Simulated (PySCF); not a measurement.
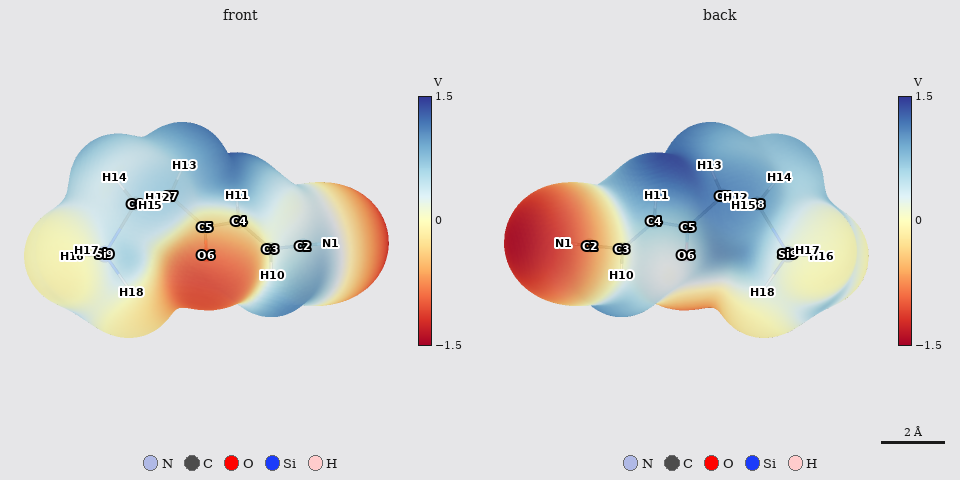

The picture shows: C6H9NOSi (SMILES N#C/C=C/C(=O)CC[SiH3]). The molecular electrostatic potential painted on the density surface at 0.001 e/bohr³, seen from the front and from behind; red is negative and blue positive.

Geometry: GFN2-xTB.

The calculation used PBE0/pcSseg-1, SCF density, gas phase, non-relativistic (PySCF).

```xyz
18

N     4.8489    1.6396    1.2424
C     3.9446    1.1269    0.7580
C     2.8385    0.4991    0.1603
C     1.6509    0.3664    0.7626
C     0.5246   -0.2992    0.0640
O     0.6595   -0.8072   -1.0254
C    -0.7751   -0.2874    0.8252
C    -1.9132   -0.9423    0.0539
Si   -2.4415    0.0317   -1.4991
H     2.9805    0.1137   -0.8430
H     1.4773    0.7434    1.7603
H    -1.0150    0.7522    1.0678
H    -0.5972   -0.8021    1.7770
H    -2.7703   -1.0499    0.7212
H    -1.6060   -1.9497   -0.2302
H    -3.5776   -0.6741   -2.0937
H    -2.8720    1.3614   -1.0435
H    -1.3657    0.1839   -2.4694
```

Describe the electrostatic potential map.

The most negative region (about −1.5 V) lies over N1, the most positive (about +1.4 V) over H11. N1 is a likely acceptor of a hydrogen bond.

How polar is the molecule by this calculation?

Its dipole moment is 3.40 D.

Run time: the PBE0/pcSseg-1 NMR shielding run behind this (18 atoms in its input) took 89 s (wall time) on one thread of Arm Neoverse N1, with a peak memory of 0.92 GiB. The host was shared with other jobs, which can slow a run.
